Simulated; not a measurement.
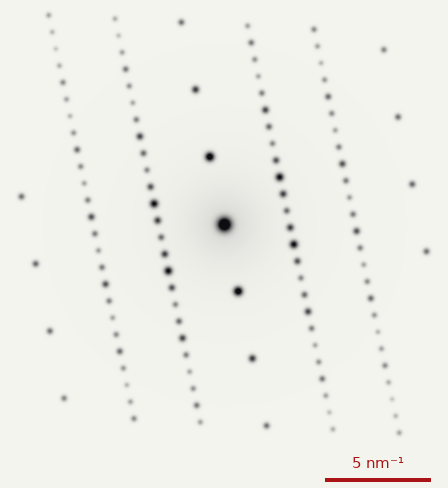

Kinematic zone-axis pattern, calculated for 80 keV electrons with B = 0.8 Å².

Phase: La, space group P6_3/mmc (No. 194), a = 3.77 Å, c = 12.20 Å (hexagonal axes). Structure: the geometry relaxed at fixed volume with DFT HSE06, scalar-relativistic, plane waves, PAW.

```cif
data_structure
_symmetry_space_group_name_H-M 'P6_3/mmc'
_symmetry_Int_Tables_number 194
_cell_length_a 3.7722
_cell_length_b 3.7722
_cell_length_c 12.1997
_cell_angle_alpha 90.000
_cell_angle_beta 90.000
_cell_angle_gamma 120.000
_cell_volume 150.33
loop_
_atom_site_label
_atom_site_type_symbol
_atom_site_symmetry_multiplicity
_atom_site_Wyckoff_symbol
_atom_site_fract_x
_atom_site_fract_y
_atom_site_fract_z
_atom_site_occupancy
La1 La 2 a 0.00000 0.00000 0.00000 1
La2 La 2 c 0.33333 0.66667 0.25000 1
```

> Determine the zone axis from the geometry of the pattern.

The spots form a rectangular net whose two shortest vectors correspond to d = 12.20 Å and 3.27 Å, 90.0° apart. They index as 0 0 1 (itself extinct) and 0 1 0, so the zone axis is ±[100] (or an equivalent direction of <100>).

> Which reflections of this zone are missing, and why?

A screw axis and a glide plane both extinguish reflections such as 0 0 1, 0 0 3, 0 0 5; reflections such as 0 3 -1, 0 3 1, 0 3 -3 are allowed by the space group but vanish because the atoms sit on special positions; reflections such as 0 0 2, 0 0 6, 0 0 10 are allowed by the space group alone, but for these atoms absent or too weak to see. In a thicker crystal double diffraction can put intensity into those places emptied by glide planes or screw axes that lie on the net of the visible spots, but never into those emptied by centring.

Timing: the HSE06 fixed-volume relaxation behind this (4 atoms in its input) took 2 min of wall time on 4 threads (processor not recorded). The program was a development build.
